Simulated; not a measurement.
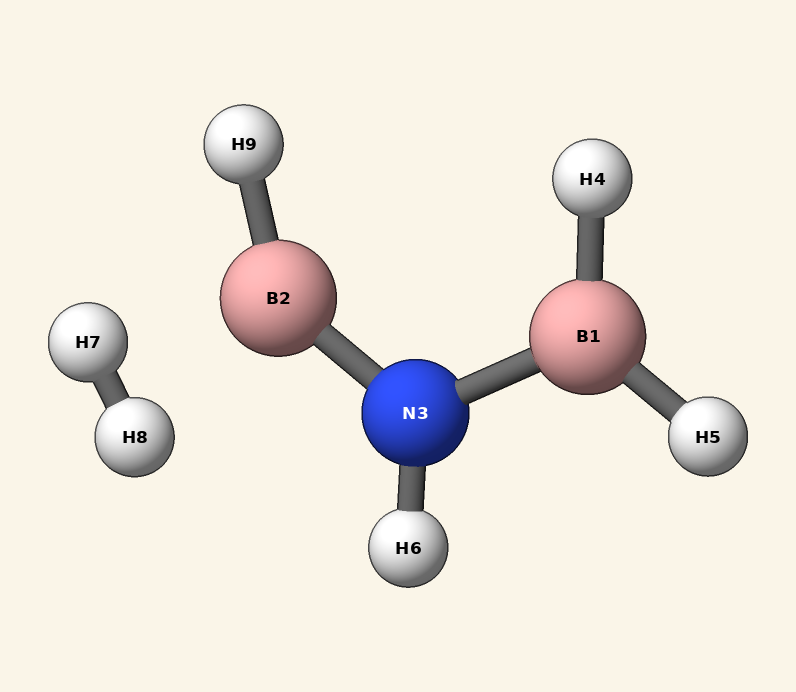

The questions are on Mulliken charges. The species has charge +1 and is a spin singlet. Computed geometry: PBE0-D4/def2-TZVP optimisation. No frequency run is at hand to confirm it as a minimum. Properties computed with RKS PBE0-D4/def2-TZVP.

Give the Mulliken charges atom by atom.

| atom | value (e) |
| --- | --- |
| B1 | 0.07 |
| B2 | 0.03 |
| N3 | −0.16 |
| H4 | 0.08 |
| H5 | 0.10 |
| H6 | 0.28 |
| H7 | 0.24 |
| H8 | 0.19 |
| H9 | 0.19 |

Mulliken values depend strongly on the basis set and can even reverse the polarity of a bond.

Cost: the PBE0-D4/def2-TZVP run behind this (9 atoms in its input) took 14 s (wall time) on 2 threads of Intel Xeon at 2.6 GHz. The host was shared with other jobs. The program was a development build.
